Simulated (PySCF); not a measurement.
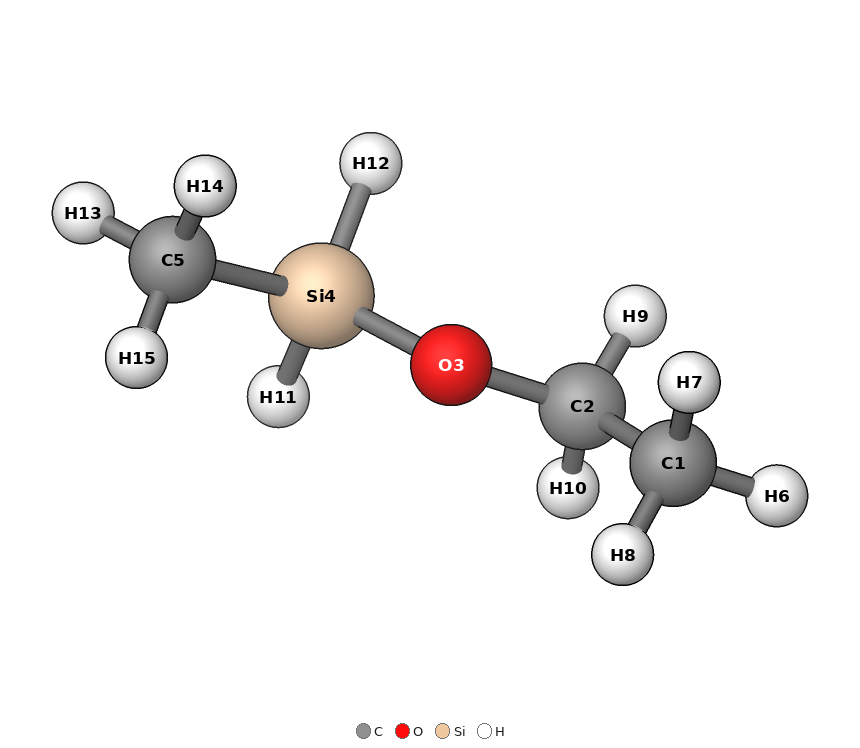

Computed geometry: PBE0-D3(BJ)/def2-SVP optimisation. No frequency run is at hand to confirm it as a minimum. Method: B3LYP/pcJ-1 indirect spin-spin coupling, non-relativistic, gas phase (PySCF 2.14.0). Isotopes: 13C, 1H, 17O, 29Si.

Give the spin–spin coupling constants of these pairs, with the number of bonds between them: O3/Si4, Si4/H12, Si4/H11, Si4/C5, C2/Si4, Si4/H15, Si4/H14, C1/Si4, Si4/H9, Si4/H10.

```json
{"pair": "O3, Si4", "bonds apart": "1", "J (Hz)": "−33.7"}
{"pair": "Si4, H12", "bonds apart": "1", "J (Hz)": "−214.9"}
{"pair": "Si4, H11", "bonds apart": "1", "J (Hz)": "−215.0"}
{"pair": "Si4, C5", "bonds apart": "1", "J (Hz)": "−63.8"}
{"pair": "C2, Si4", "bonds apart": "2", "J (Hz)": "2.3"}
{"pair": "Si4, H15", "bonds apart": "2", "J (Hz)": "9.2"}
{"pair": "Si4, H14", "bonds apart": "2", "J (Hz)": "9.2"}
{"pair": "C1, Si4", "bonds apart": "3", "J (Hz)": "−6.8"}
{"pair": "Si4, H9", "bonds apart": "3", "J (Hz)": "−1.5"}
{"pair": "Si4, H10", "bonds apart": "3", "J (Hz)": "−1.4"}
```

Timing: the B3LYP/pcJ-1 indirect spin-spin coupling run behind this (15 atoms in its input) took 35 s of wall time on one thread of Arm Neoverse V1, with a peak memory of 1 GiB. The host was shared with other jobs.
